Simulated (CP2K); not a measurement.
# C2H2ClSi (SMILES [C]#C[SiH2]Cl): IPEA1-xTB

What is the energy difference between two shapes of C2H2ClSi at IPEA1-xTB? 

The results are computed with CP2K 2026.2.

3 further runs of the same task are left out: 2 that didn't finish, 1 set aside as unsound or not needed.

**1. The molecule**

The species is C2H2ClSi (6 atoms), meant as a doublet with charge 0. As SMILES, `[C]#C[SiH2]Cl`. Geometry: relaxed at PBE0-D4/def2-TZVP.

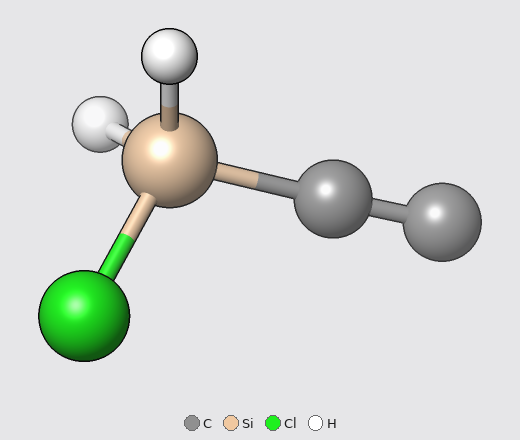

Viewed from a chosen angle; carbon grey, silicon light orange, chlorine green, hydrogen white.

**2. Energy and gradient at IPEA1-xTB**

The input, calc.inp:

```
&GLOBAL
  PROJECT_NAME calc
  RUN_TYPE ENERGY_FORCE
  PRINT_LEVEL MEDIUM
&END
&FORCE_EVAL
  METHOD QS
  &DFT
    CHARGE 0
    MULTIPLICITY 2
    SPIN_POLARIZED T
    &QS
      METHOD XTB
      EPS_DEFAULT 1.0E-10
      &XTB
        GFN_TYPE TBLITE
        &TBLITE
          METHOD IPEA1
        &END
        CHECK_ATOMIC_CHARGES F
      &END
    &END
    ! cluster boundary conditions
    &POISSON
      PERIODIC NONE
      POISSON_SOLVER ANALYTIC
    &END
    &SCF
      SCF_GUESS ATOMIC
      EPS_SCF 1.0E-06
      MAX_SCF 150
      ADDED_MOS 4
      &DIAGONALIZATION
        ALGORITHM STANDARD
      &END
      &MIXING
        METHOD DIRECT_P_MIXING
        ALPHA 0.4
      &END
      &SMEAR ON
        METHOD FERMI_DIRAC
        ELECTRONIC_TEMPERATURE [K] 300
      &END
    &END
    ! extra output
    &PRINT
      &MOMENTS
        PERIODIC F
        REFERENCE COM
        MAX_MOMENT 1
      &END
      &MO ON
        ENERGIES T
        OCCUPATION_NUMBERS T
        NDIGITS 6
        &EACH
          QS_SCF 0
        &END
        ADD_LAST NUMERIC
      &END
      &HIRSHFELD OFF
      &END
    &END
  &END
  ! atoms, cell and kinds
  &SUBSYS
    &CELL
      ABC [angstrom] 14.8 15.6 14.4
      PERIODIC NONE
    &END
    &COORD
      C      8.686400     6.023050     8.401150
      C      8.291000     7.031450     7.857750
      Si     7.733300     8.567650     7.056750
      Cl     6.022500     8.197450     5.998850
      H      8.777500     9.033050     6.121150
      H      7.439300     9.576950     8.094650
    &END
  &END
  ! extra output
  &PRINT
    &FORCES ON
    &END
  &END
&END
```

On the command line:

```
$ OMP_NUM_THREADS=1 cp2k.psmp -i calc.inp > calc.out 2>&1
```

The program printed:

```text
CP2K| version string:                                       CP2K version 2026.2
 CP2K| Input file name                                                  calc.inp

 GLOBAL| Basis set file name                                           BASIS_SET
 GLOBAL| Potential file name                                           POTENTIAL
 GLOBAL| Coordinate file name                                      __STD_INPUT__
 GLOBAL| Method name                                                        CP2K
 GLOBAL| Project name                                                       calc
 GLOBAL| Run type                                                   ENERGY_FORCE
 GLOBAL| FFT library                                                       FFTW3
 GLOBAL| Diagonalization library                                       ScaLAPACK
 GLOBAL| Global print level                                               MEDIUM
 GLOBAL| Total number of message passing processes                             1
 GLOBAL| Number of threads for this process                                    1
 GLOBAL| CPU model name                                                  UNKNOWN

 CELL| Volume [angstrom^3]:                                          3324.672000
 CELL| Vector a [angstrom]:      14.800     0.000     0.000   |a| =    14.800000
 CELL| Vector b [angstrom]:       0.000    15.600     0.000   |b| =    15.600000
 CELL| Vector c [angstrom]:       0.000     0.000    14.400   |c| =    14.400000
 CELL| Angle (b,c), alpha [degree]:                                    90.000000
 CELL| Angle (a,c), beta  [degree]:                                    90.000000
 CELL| Angle (a,b), gamma [degree]:                                    90.000000
 CELL| Numerically orthorhombic:                                             YES
 CELL| Periodicity                                                          NONE

 GENERATE|  Preliminary Number of Bonds generated:                             0
 GENERATE|  Achieved consistency in connectivity generation.

                  #####   #####        #     #   #     #       #
                 #     # #     #      #    ##### #     #   # #####  ####
                 #     # #           #       #   ###   #       #   #    #
                 #     #  #####     #        #   #  #  #   #   #   ######
                 #   # #       #   #         #   #   # #   #   #   #
                 #    #  #     #  #          #   #  #  # # #   #    #   #
                  #### #  #####  #           #   ###   ##  #   #     ###

                                   IPEA1-xTB
                                 Version 0.0

 xTB| Parameter file                                             xTB1_parameters
 xTB| Basis expansion STO-NG                                                   6
 xTB| Basis expansion STO-NG for Hydrogen                                      4
 xTB| Repulsive pair potential accuracy                               0.1000E-09
 xTB| Repulsive enhancement factor                                      0.000000
 xTB| Halogen interaction potential                                            T
 xTB| Halogen interaction potential cutoff radius                         20.000
 xTB| Nonbonded interactions                                                   F
 xTB| vdW potential type:                                              DFTD3(BJ)
 xTB| D3 Dispersion: Parameter                                         dftd3.dat
 xTB| Huckel constants ks kp kd                        1.850     2.250     2.000
 xTB| Huckel constants ksp k2sh                                  2.080     2.850
 xTB| Mataga-Nishimoto exponent                                            2.000
 xTB| Repulsion potential exponent                                         1.500
 xTB| Coordination number scaling kcn(s) kcn(p) kc     0.006    -0.003    -0.005
 xTB| Electronegativity scaling                                           -0.007
 xTB| Halogen potential scaling kxr kx2                          1.300     0.440
 xTB| SCC mixer:                                                       AUTO
 xTB| tblite accuracy:                                                 1.000E+00
 xTB| tblite SCC mixer damping:                                            0.400
 xTB| tblite SCC mixer iterations:                                           250
 xTB| tblite SCC mixer memory:                                               250
 xTB| tblite SCC mixer solver:                                         GVD
 xTB| tblite SCC mixer omega0:                                         1.000E-02
 xTB| tblite SCC mixer min weight:                                     1.000E+00
 xTB| tblite SCC mixer max weight:                                     1.000E+05
 xTB| tblite SCC mixer weight factor:                                  1.000E-02

 ATOMIC KIND INFORMATION

  1. Atomic kind: C                                     Number of atoms:       2

     Orbital Basis Set                                                 C _STO-9G

       Number of orbital shell sets:                                           3
       Number of orbital shells:                                               3
       Number of primitive Cartesian functions:                               21
       Number of Cartesian basis functions:                                    5
       Number of spherical basis functions:                                    5
       Norm type:                                                              3

     AE Potential information for                                         Carbon
       Gaussian exponent of the core charge distribution:               3.373250
       Electronic configuration (s p d ...):                       2   2   0   0

[... 125 lines left out ...]
  Step     Update method      Time    Convergence         Total energy    Change
[... 16 lines left out ...]
  *** SCF run converged in    14 steps ***

  Core Hamiltonian energy:                                    -12.22576238304104
  Repulsive potential energy:                                   0.18651190992750
  Electrostatic energy:                                         0.00296766662232
  Self-consistent dispersion energy:                            0.00000000000000
  Non-self consistent dispersion energy:                       -0.00225041516242
  Correction for halogen bonding:                               0.00000000000000
  Electronic entropic energy:                                  -0.00000001099438
  Fermi energy:                                                -0.42008670342414

  Total energy:                                               -12.04811530546549
  Total energy (extrapolated to T->0):                        -12.04811529996830

 MULLIKEN POPULATION ANALYSIS

 # Atom  Element  Kind  Atomic population (alpha,beta)   Net charge  Spin moment
      1   C          1           2.454135     1.559455    -0.013590     0.894681
      2   C          1           2.024620     2.026350    -0.050970    -0.001730
      3   Si         2           1.919247     1.838570     0.242183     0.080678
      4   Cl         3           3.549432     3.547166    -0.096599     0.002266
      5   H          4           0.526270     0.514260    -0.040530     0.012009
      6   H          4           0.526295     0.514199    -0.040494     0.012096
 # Total charge and spin        11.000000    10.000000    -0.000000

 TB_DIPOLE| Dipole type                                             non-periodic
 TB_DIPOLE| Ref. Point [Bohr]      13.73302199      14.91098285      13.08987126
 TB_DIPOLE| Moment [a.u.]           0.17662493       0.16801531       0.07367244
 TB_DIPOLE| Moment [Debye]          0.44893576       0.42705229       0.18725665
 TB_DIPOLE| Derivative [a.u.]       0.00000000       0.00000000       0.00000000

 MO| ALPHA EIGENVALUES AND OCCUPATION NUMBERS
 MO|
 MO|  Index      Eigenvalue [a.u.]        Eigenvalue [eV]             Occupation
 MO|      1              -0.940557             -25.593863               1.000000
 MO|      2              -0.806467             -21.945092               1.000000
 MO|      3              -0.671084             -18.261127               1.000000
[... 28 lines of this table left out ...]
 MO|     32               9.040336             246.000066               0.000000
 MO| Sum:                                                              11.000000
 MO| E(Fermi):           -0.420087 a.u.        -11.431141 eV

 MO| BETA EIGENVALUES AND OCCUPATION NUMBERS
 MO|
 MO|  Index      Eigenvalue [a.u.]        Eigenvalue [eV]             Occupation
 MO|      1              -0.940198             -25.584077               1.000000
 MO|      2              -0.786410             -21.399316               1.000000
 MO|      3              -0.665001             -18.095606               1.000000
[... 10 lines of this table left out ...]
 MO|     14              -0.178970              -4.870030               0.000000
 MO| Sum:                                                              10.000000
 MO| E(Fermi):           -0.420087 a.u.        -11.431141 eV

 ENERGY| Total FORCE_EVAL ( QS ) energy [hartree]            -12.048115305465490

 FORCES| Atomic forces [hartree/bohr]
 FORCES|   Atom     x               y               z               |f|
 FORCES|      1 -4.13889081E-03  9.75718257E-03 -5.45425717E-03   1.19198133E-02
 FORCES|      2  5.52106196E-03 -1.21106657E-02  7.04293228E-03   1.50583280E-02
 FORCES|      3 -1.85535259E-02  1.87943941E-02 -1.77564193E-02   3.18237804E-02
 FORCES|      4  2.89145125E-02  6.56832741E-03  1.77938578E-02   3.45805341E-02
 FORCES|      5 -1.55429823E-02 -7.56643406E-03  1.34430571E-02   2.18986531E-02
 FORCES|      6  3.79982453E-03 -1.54428044E-02 -1.50691707E-02   2.19088744E-02
 FORCES| Sum     2.47198095E-16  8.67361738E-18  9.36750677E-17
 FORCES| Total atomic force                                       2.64494137E-16

 MEMORY| Estimated peak process memory [MiB]                                 144

 -------------------------------------------------------------------------------
 ----                             MULTIGRID INFO                            ----
 -------------------------------------------------------------------------------
 total grid count     :          4160              cutoff [a.u.]            1.00

 -------------------------------------------------------------------------------
 -                                                                             -
 -                                T I M I N G                                  -
 -                                                                             -
 -------------------------------------------------------------------------------
 SUBROUTINE                       CALLS  ASD         SELF TIME        TOTAL TIME
                                MAXIMUM       AVERAGE  MAXIMUM  AVERAGE  MAXIMUM
 CP2K                                 1  1.0    0.005    0.005    0.082    0.082
 qs_forces                            1  2.0    0.000    0.000    0.067    0.067
 qs_energies                          1  3.0    0.000    0.000    0.062    0.062
 scf_env_do_scf                       1  4.0    0.000    0.000    0.055    0.055
 scf_env_do_scf_inner_loop           14  5.0    0.002    0.002    0.054    0.054
 qs_scf_new_mos                      14  6.0    0.000    0.000    0.047    0.047
 cp_dbcsr_plus_fm_fm_t               32  7.9    0.001    0.001    0.029    0.029
 calculate_dm_sparse                 30  7.0    0.000    0.000    0.027    0.027
 dbcsr_multiply_generic              32  8.9    0.001    0.001    0.022    0.022
 make_m2s                            64  9.9    0.001    0.001    0.011    0.011
 qs_init_subsys                       1  2.0    0.003    0.003    0.009    0.009
 copy_dbcsr_to_fm                    56  7.4    0.001    0.001    0.009    0.009
 qs_diis_b_step                      13  7.0    0.000    0.000    0.008    0.008
 eigensolver                         29  7.0    0.001    0.001    0.008    0.008
 dbcsr_complete_redistribute        119  9.2    0.004    0.004    0.008    0.008
 -------------------------------------------------------------------------------

 -------------------------------------------------------------------------------
```

It took 0.51 s on 1 thread of Arm Neoverse N1, shared host; peak memory 0.14 GiB.

(Part 1 of 2 ends here.)
